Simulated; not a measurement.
H$_{2}$NP

Input file:

```
crystal:
  periodic: [false, false, false]
  atoms:
    - {symbol: "N", position_ang: [-1.962851, 0.368155, 1.065902]}
    - {symbol: P, position_ang: [-3.216853, 0.369079, 0.104679]}
    - {symbol: H, position_ang: [-2.084821, 1.080467, 1.790626]}
    - {symbol: H, position_ang: [-2.795305, -0.684981, -0.782504]}
basis:
  gaussian: {orbitals: def2-TZVPD}
hamiltonian: {xc: {name: PBE0}}
output: {forces: true, orbitals: {seedname: orbitals}}
```

Command:

```sh
dft run input.yaml --threads 1 --pin off --max-ram 2610MiB --events-out events.jsonl --progress --plain --runs-dir runs
```

Geometry: r2SCAN-D4/def2-TZVP.

Method: isolated molecule in a Gaussian basis; Kohn-Sham density functional theory, functional PBE0.

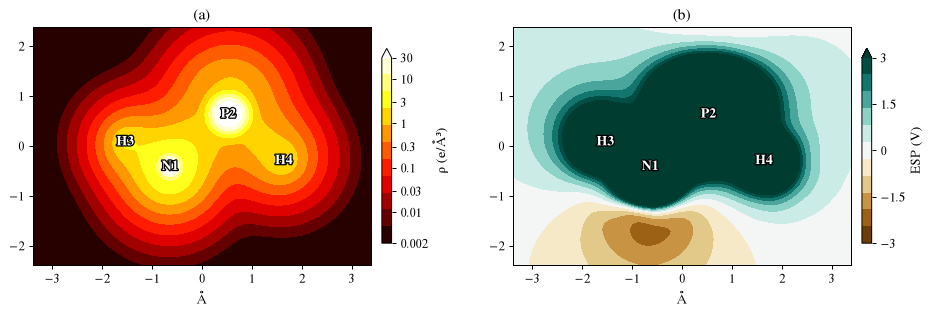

Figure 1. (a) electron density; (b) molecular electrostatic potential on the molecular plane.

> What does the map show?

- The section cuts through N, P and H sites.
- P–N (1.58 Å): the density is about 1.7 e/Å³ at the midpoint.
- N–H (1.02 Å): the density is about 2.8 e/Å³ at the midpoint.
- P–H (1.44 Å): ρ is about 1.1 e/Å³ halfway.
- In this plane, outside the dense part of the molecule, the potential is most negative (−2.1 V) near N1.

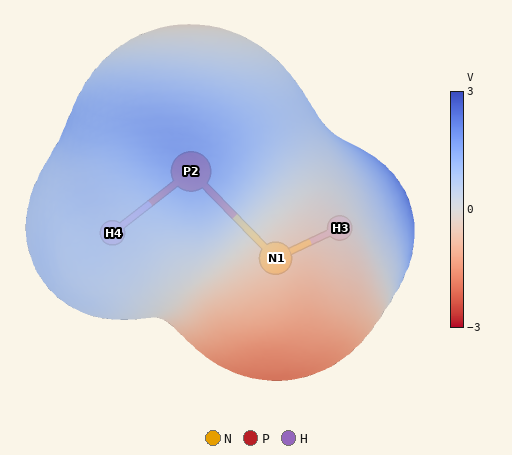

Figure 2. The electrostatic potential painted on the density surface at 0.004 e/bohr³, seen at a tilt; red is negative and blue positive.

> Which sites attract a positive test charge, and which a negative one?

A positive charge is drawn to the negative regions and a negative charge to the positive ones. The most negative region (about −1.9 V) lies over N1, the most positive (about +2.5 V) over H3. N1 is a likely acceptor of a hydrogen bond.

> How polar is the molecule by this calculation?

Its dipole moment is 1.26 D.

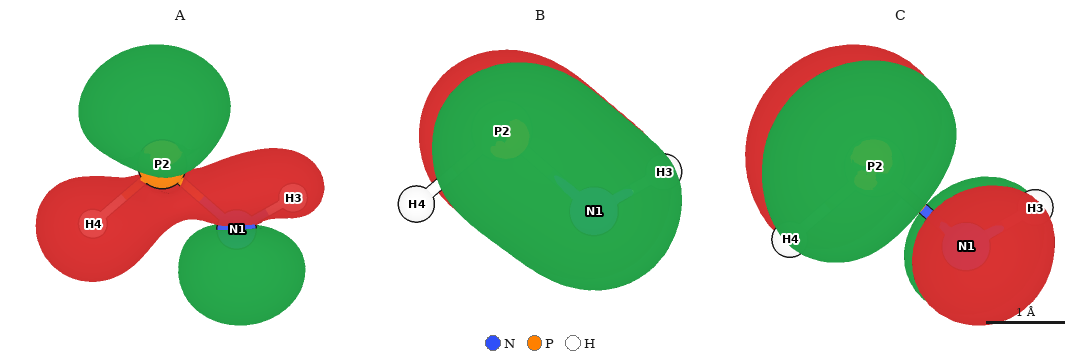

Figure 3. Three frontier orbitals at ±0.1 Å⁻³ᐟ² (green and red are the two phases), in no order.

> Which picture is the HOMO−1, the HOMO and the LUMO?

B is the HOMO−1 (−9.20 eV). Its weight (Hirshfeld) is mainly on N1 (about 50 %) and P2 (about 40 %); it changes sign across the molecular plane (π type); π-bonding across N1–P2. A is the HOMO (−7.29 eV). Its weight (Hirshfeld) is mainly on P2 (about 45 %), N1 (about 40 %) and H4 (about 10 %); it is symmetric in the molecular plane (an in-plane orbital: σ, lone-pair or in-plane π type). C is the LUMO (−2.59 eV). By Hirshfeld shares it lies mainly on P2 (about 65 %) and N1 (about 30 %); it changes sign across the molecular plane (π type); π-antibonding (a node) across N1–P2.

> What is the HOMO–LUMO gap?

4.70 eV between the orbital energies.

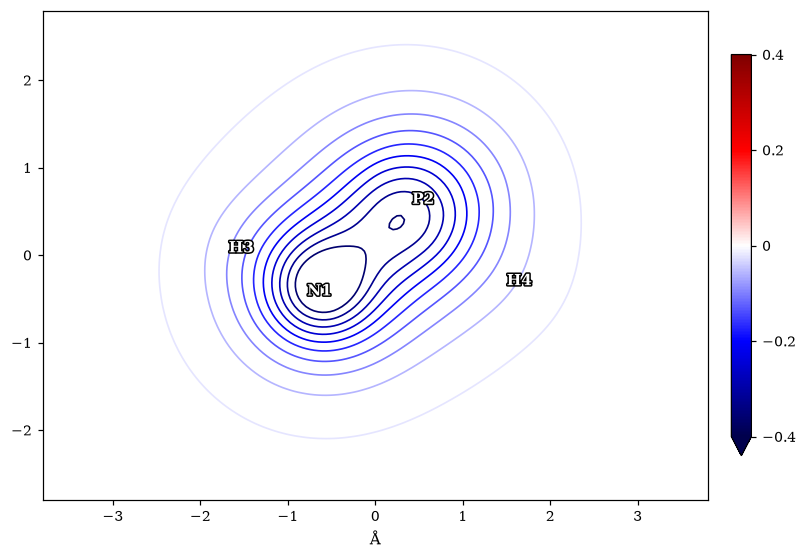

Figure 4. The HOMO−1 on a plane 0.8 Å above the molecular plane (values in Å⁻³ᐟ²; the overall sign is arbitrary).

> Where does this orbital lie, and at what energy?

By Hirshfeld shares it lies mainly on N1 (about 50 %) and P2 (about 40 %); it changes sign across the molecular plane (π type); π-bonding across N1–P2. Its energy is −9.20 eV.

Timing: the run behind this (4 atoms in its input) needed 1.6 s (wall time) on one thread of Arm Neoverse V1. The host was shared with other jobs. The program was a development build.
